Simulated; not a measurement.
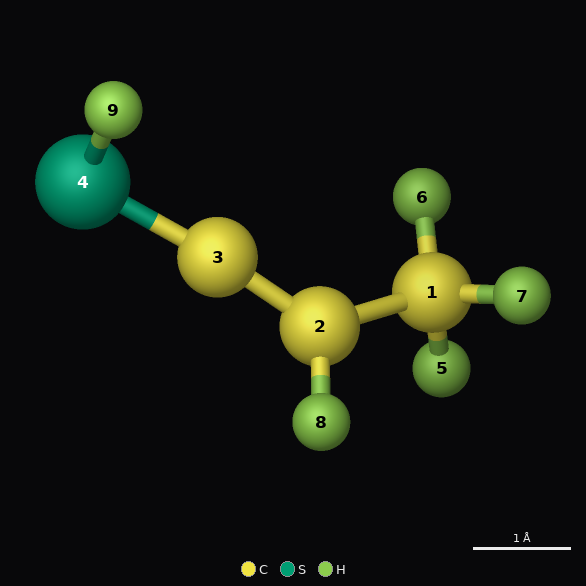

The atoms are numbered. The species has charge +1 and is a spin singlet. Computed geometry: PBE-D4/def2-SVP optimisation. No frequency run is at hand to confirm it as a minimum.

What are the angles C2–C1–H5, C2–C1–H6, C2–C1–H7, C1–C2–C3, C1–C2–H8, C3–C2–H8, C2–C3–S4, C3–S4–H9?

```json
{"angle": "C2–C1–H5", "degrees": "108.1"}
{"angle": "C2–C1–H6", "degrees": "112.7"}
{"angle": "C2–C1–H7", "degrees": "108.6"}
{"angle": "C1–C2–C3", "degrees": "128.5"}
{"angle": "C1–C2–H8", "degrees": "117.9"}
{"angle": "C3–C2–H8", "degrees": "113.7"}
{"angle": "C2–C3–S4", "degrees": "172.7"}
{"angle": "C3–S4–H9", "degrees": "99.0"}
```

The run behind this (9 atoms in its input) took 14 s on 2 threads of Arm Neoverse V2. The host was shared, so the time is rough. The program was a development build.
